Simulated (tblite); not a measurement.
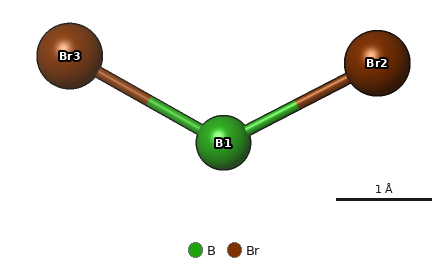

**Figure 1.** The structure (ball-and-stick view, seen at an oblique angle; atoms are numbered from 1 in the order of the input).

Frequency calculation, with input and output: BBr2

System: BBr2, multiplicity 2, SMILES Br[B]Br.
Method: GFN2-xTB harmonic vibrations, gas phase (tblite 0.8.0).

**The input**
```
{"job": {"kind": "ir", "xc": "GFN2-xTB", "basis": "xTB"}, "charge": 0, "multiplicity": 2}
B      1.146096     0.689962     0.052212
Br     1.803242     2.424266    -0.117942
Br     2.229774    -0.785104     0.394991
```

The first line tells a small driver script what to run in tblite; the rest is the geometry in Å.

Run as:
```bash
OMP_NUM_THREADS=1 python <driver script> task.json out
```

**Log**
```
mode    cm-1     km/mol
  1     169.4      5.60
  2     586.8      3.15
  3     776.0     63.52
ZPE 9.165  H(298)-E 21.347  G(298)-E -66.158 kJ/mol  S 293.49 J/(mol K)
```

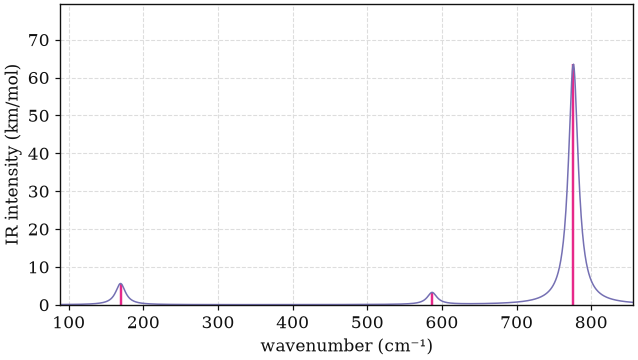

**Figure 2.** Harmonic infrared spectrum, unscaled: sticks (degenerate modes added up, dark ones marked on the axis) with a Lorentzian envelope of 16 cm⁻¹ full width, scaled to the tallest stick. 3 modes from 169 to 776 cm⁻¹, none imaginary. The strongest line is at 776 cm⁻¹ (64 km/mol). All modes, in cm⁻¹ (km/mol): 169 (5.6), 587 (3.1), 776 (64).

**Key numbers**

| quantity | value |
| --- | --- |
| outcome | converged |
| total energy | −255.0022 eV |
| zero-point energy | 2.1900 kcal/mol |
| hardware | 1 CPU thread, shared host |
| peak memory | 0.61 GiB |

Run time: the GFN2-xTB harmonic vibrations run behind this (3 atoms in its input) took 0.06 s (wall time) on one thread of Arm Neoverse V2. The machine was shared with other jobs.
